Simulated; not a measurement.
## Electronic structure of C₇H₈OSi in real space

Input

```
crystal:
  periodic: [false, false, false]
  atoms:
    - {symbol: C, position_ang: [-0.939567, 2.029886, -1.297345]}
    - {symbol: C, position_ang: [-2.114573, 1.390445, -1.466998]}
    - {symbol: C, position_ang: [-2.330252, 0.108612, -2.232834]}
    - {symbol: C, position_ang: [-2.646350, -1.073443, -1.312927]}
    - {symbol: C, position_ang: [-1.796271, -2.110142, -1.382352]}
    - {symbol: C, position_ang: [0.628027, 0.566763, -2.635653]}
    - {symbol: C, position_ang: [0.363000, 1.640523, -1.852842]}
    - {symbol: O, position_ang: [-0.739428, -2.068012, -2.248166]}
    - {symbol: Si, position_ang: [-0.762301, -0.565722, -3.086780]}
    - {symbol: H, position_ang: [-0.937652, 2.941360, -0.692128]}
    - {symbol: H, position_ang: [-3.002646, 1.817895, -0.985472]}
    - {symbol: H, position_ang: [-3.174539, 0.261887, -2.931137]}
    - {symbol: H, position_ang: [-3.502414, -1.065808, -0.635107]}
    - {symbol: H, position_ang: [-1.867091, -3.032394, -0.799399]}
    - {symbol: H, position_ang: [-0.827056, -0.875126, -4.538563]}
    - {symbol: H, position_ang: [1.654845, 0.424273, -2.988183]}
    - {symbol: H, position_ang: [1.186723, 2.318294, -1.595314]}
basis:
  gaussian: {orbitals: def2-SVPD}
hamiltonian: {xc: pbe0}
output: {forces: true, orbitals: {seedname: orbitals}}
```

Launched as:

```sh
dft run input.yaml --threads 2 --pin off --max-ram 5220MiB --events-out events.jsonl --progress --plain --runs-dir runs
```

Geometry: B3LYP-D3(BJ)/def2-SVP.

These are results of isolated molecule in a Gaussian basis; Kohn-Sham density functional theory, functional PBE0, not measurements.

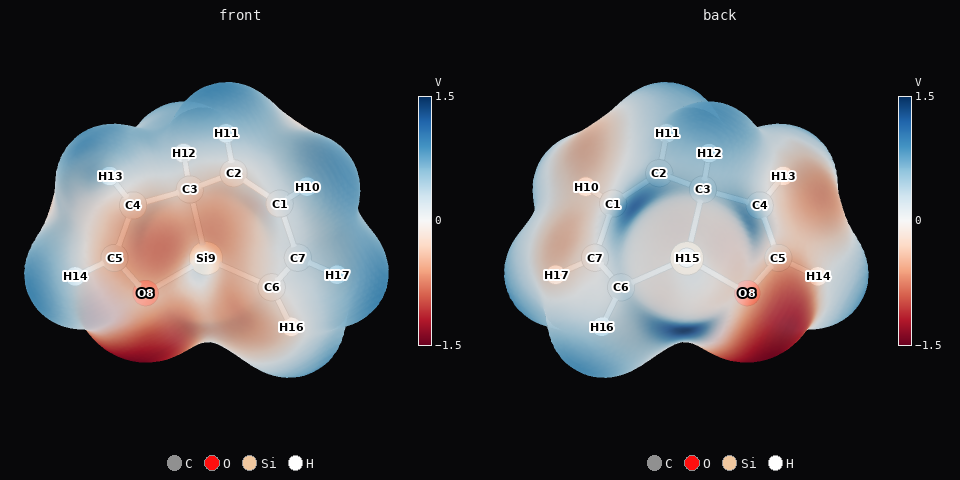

Figure 1. The molecular electrostatic potential painted on the density surface at 0.002 e/bohr³, seen from the front and from behind; the colour scale runs from red (negative) to blue (positive).

Question: Describe the electrostatic potential map.

Answer: The most negative region (about −1.4 V) lies over O8, the most positive (about +1.2 V) over Si9. O8 is a likely acceptor of a hydrogen bond.

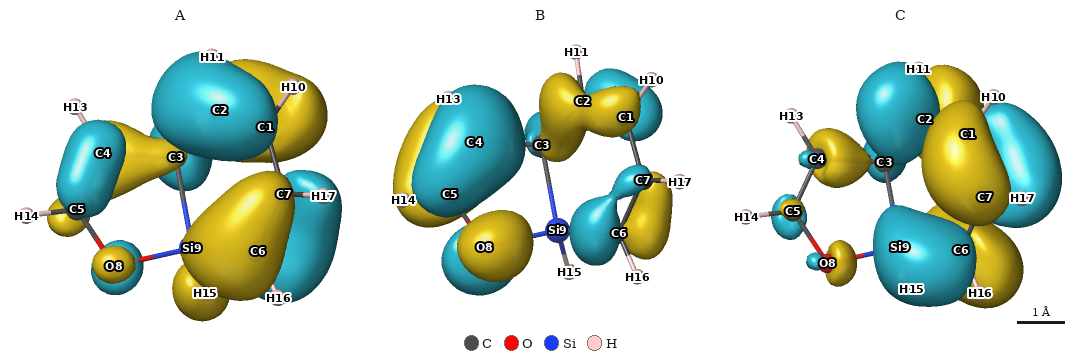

Figure 2. Three frontier orbitals at ±0.08 Å⁻³ᐟ² (yellow and cyan are the two phases), in no order.

Question: Order the three orbitals by energy and name them.

Answer: A is the HOMO−1 (−6.93 eV). It lies mainly on C2 (about 20 %), C6 (about 20 %), C1 (about 15 %) and C7 (about 10 %). B is the HOMO (−6.42 eV). Its weight (Hirshfeld) is mainly on C4 (about 30 %), C5 (about 20 %) and O8 (about 20 %). C is the LUMO (−1.65 eV). Its weight (Hirshfeld) is mainly on C6 (about 20 %), C7 (about 20 %), C2 (about 20 %), C1 (about 10 %) and Si9 (about 10 %).

Question: What is the HOMO–LUMO gap?

Answer: 4.77 eV between the orbital energies.

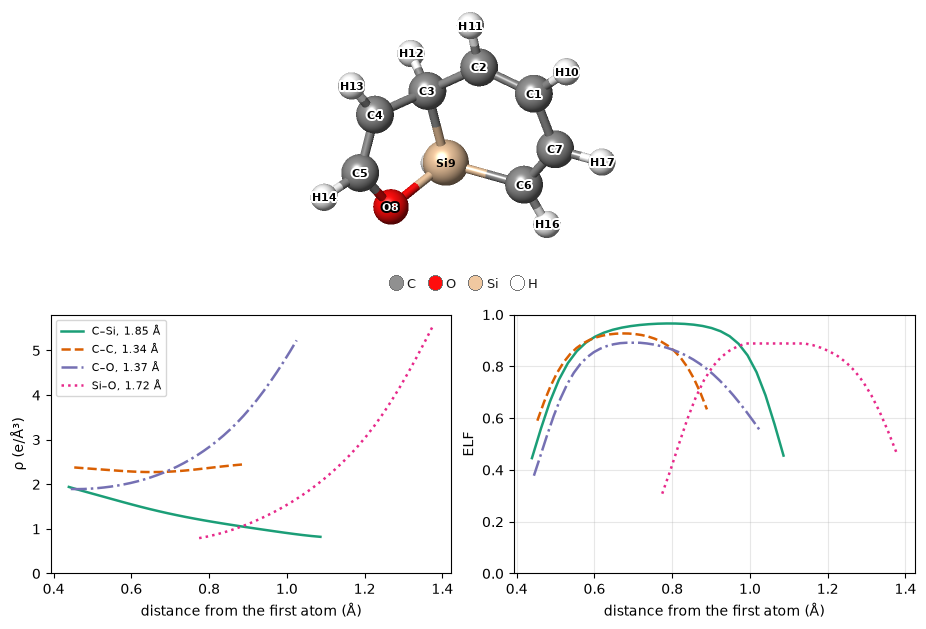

Figure 3. Total electron density and electron localisation function along straight lines between neighbouring atoms. The curves leave out the atomic cores. The structure is drawn too.

Question: What can be read from the curves?

Answer: C–Si (1.85 Å): ρ is about 1 e/Å³ halfway; the ELF peaks at about 0.95 between the atoms, as expected for a shared electron pair.
C–C (1.34 Å): the density is about 2.3 e/Å³ at the midpoint; the ELF peaks at about 0.95 between the atoms (a short, multiple covalent bond).
C–O (1.37 Å): ρ at the midpoint is about 2.3 e/Å³, with its minimum of 1.9 e/Å³ about 0.5 Å from C; the ELF peaks at about 0.90 between the atoms (a shared but strongly polarised pair).
Si–O (1.72 Å): ρ at the midpoint is about 0.98 e/Å³; the ELF peaks at about 0.90 between the atoms, as expected for a shared but strongly polarised pair.

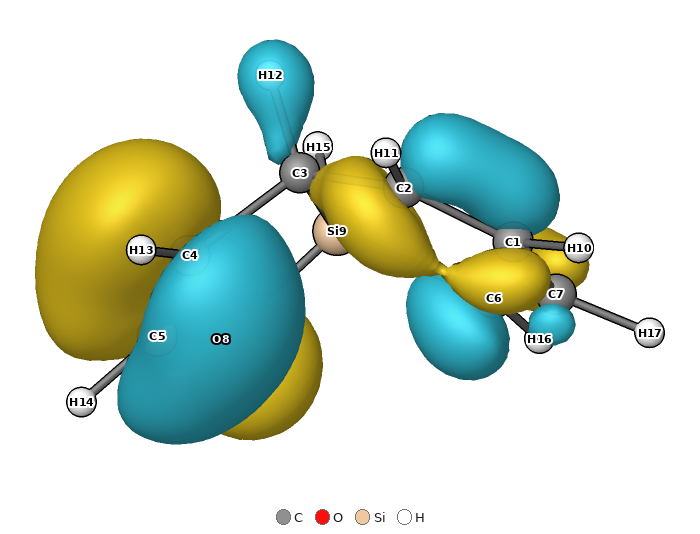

Figure 4. The HOMO at ±0.1 Å⁻³ᐟ² (yellow and cyan are the two phases), seen from one side.

Question: Where does this orbital lie, and at what energy?

Answer: By Hirshfeld shares it lies mainly on C4 (about 30 %), C5 (about 20 %) and O8 (about 20 %). Its energy is −6.42 eV.

Time and hardware: the run behind this (17 atoms in its input) took 21 s of wall time on 2 threads of Intel Xeon Platinum 8259CL (Skylake/Cascade Lake). The host was shared with other jobs. The program was a development build.
